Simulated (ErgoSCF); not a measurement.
**UHFLYP/STO-3G run of AlH2I (SMILES [H][Al]([H])[I])**

Aim: the energy change on altering one bond length of AlH2I at UHFLYP/STO-3G, from 2 runs. 

The results are computed with ErgoSCF 3.8.

3 further runs of the same task are left out: 1 that didn't finish, 2 set aside as unsound or not needed.

## (1) The system as given

AlH2I: 4 atoms, total charge 0, spin state singlet. As SMILES, `[H][Al]([H])[I]`. The shape comes from GFN2-xTB, which is rough for such elements, and wasn't checked as a minimum.

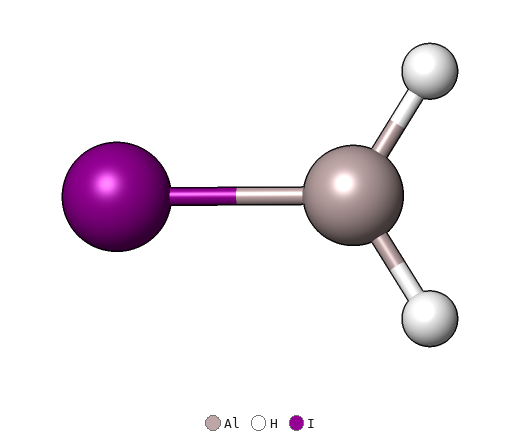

The structure, seen from a chosen angle (aluminium light grey, hydrogen white, iodine purple).

## (2) The energy at UHFLYP/STO-3G

job.ego

```
# single point, AlH2I
set_nthreads("env")
molecule_inline
Al   0.21435163   0.35834877   0.00236216
H    3.11647963   0.40984380   0.01997441
H   -1.11333215   2.93912884  -0.04202751
I   -2.21749912  -3.70734030   0.01969095
EOF
scf.convergence_threshold = 1e-06
scf.output_mulliken_pop = 1
basis = "STO-3G"
scf.max_number_of_iterations = 100
scf.force_unrestricted = 1
tmpdir = "."
scf.starting_guess_disturbance = 0.05
run "Combine hf=1 lyp=1"
```

The basis set STO-3G is read from a file made from the Basis Set Exchange's data (not shown).

On the command line:

```sh
$ ergo < job.ego
```

What it wrote:

```text
[...]
INDF Weighted mixed functional:
[...]
INSC Energy   1 =      -7305.01633756719
[...]
INDE PURIFICATION CONVERGED after 33 iterations
[...]
INDE PURIFICATION CONVERGED after 33 iterations
[...]
INDE PURIFICATION CONVERGED after 26 iterations
[...]
INDE E(LUMO) - E(HOMO) <=          0.61989736788 =         16.86826679086 eV
[...]
INSC Energy  11 =      -7094.17213803666  ( diff     -0.000000000165528 )
[...]
RESC CONVERGED after  11 iterations.
RESC FINAL ENERGY:      -7094.17213803666
RESC FINAL <S2> =          0.00000000014
[...]
INSC SCF: dipole_moment_x [atomic units] =       0.60755977
INSC SCF: dipole_moment_y [atomic units] =       1.01569778
INSC SCF: dipole_moment_z [atomic units] =       0.00153296
[...]
```

Run time: 17 s. Hardware: 1 thread of Intel Xeon at 2.50GHz (Skylake/Cascade Lake), shared host; peak memory 0.27 GiB.

## (3) The distorted shape at the same level

job.ego

```
set_nthreads("env")
molecule_inline
Al     0.35947693     0.36092446     0.00324277
H      3.11647963     0.40984380     0.01997441
H     -0.96820685     2.94170453    -0.04114690
I     -2.07237382    -3.70476460     0.02057156
EOF
basis = "STO-3G"
tmpdir = "."
scf.convergence_threshold = 1e-06
scf.output_mulliken_pop = 1
scf.max_number_of_iterations = 100
scf.force_unrestricted = 1
scf.starting_guess_disturbance = 0.05
run "Combine hf=1 lyp=1"
```

The basis set STO-3G is read from a file made from the Basis Set Exchange's data (not shown).

On the command line:

```sh
$ ergo job.ego
```

What it wrote:

```text
[...]
INDF Weighted mixed functional:
[...]
INSC Energy   1 =      -7305.09372669539
[...]
INDE PURIFICATION CONVERGED after 33 iterations
[...]
INDE PURIFICATION CONVERGED after 33 iterations
[...]
INDE PURIFICATION CONVERGED after 26 iterations
[...]
INDE E(LUMO) - E(HOMO) <=          0.57505405705 =         15.64801813346 eV
[...]
INSC Energy  11 =      -7094.17469726482  ( diff     -0.000000000764885 )
[...]
RESC CONVERGED after  11 iterations.
RESC FINAL ENERGY:      -7094.17469726482
RESC FINAL <S2> =          0.00000000009
[...]
INSC SCF: dipole_moment_x [atomic units] =       0.64134058
INSC SCF: dipole_moment_y [atomic units] =       1.01939692
INSC SCF: dipole_moment_z [atomic units] =       0.00176876
[...]
```

Wall time 17 s (1 thread of Intel Xeon at 2.50GHz (Skylake/Cascade Lake), shared host); peak memory 0.27 GiB.

## (4) Results

Level: UHFLYP/STO-3G.

| quantity | value |
| --- | --- |
| first shape: total energy | -7094.17214 Eh |
| first shape: dipole moment | 3.01 D |
| distorted shape: total energy | -7094.17470 Eh |
| distorted shape: dipole moment | 3.06 D |
| energy change with the Al1–H2 bond shortened from 1.536 to 1.459 Å | -0.070 eV |

What this shows: With the Al1–H2 bond shortened from 1.536 to 1.459 Å the energy falls by 0.07 eV (6.7 kJ/mol). The first shape isn't relaxed at this level, so the change isn't measured from a minimum. The minimal basis adds a large error of its own. Mulliken charges (first shape) run from -0.37 on I4 to +0.85 on Al1. Relativity is left out (first shape) although the molecule holds a heavy atom. Mulliken charges (distorted shape) run from -0.38 on I4 to +0.86 on Al1. Relativity is left out (distorted shape) although the molecule holds a heavy atom.
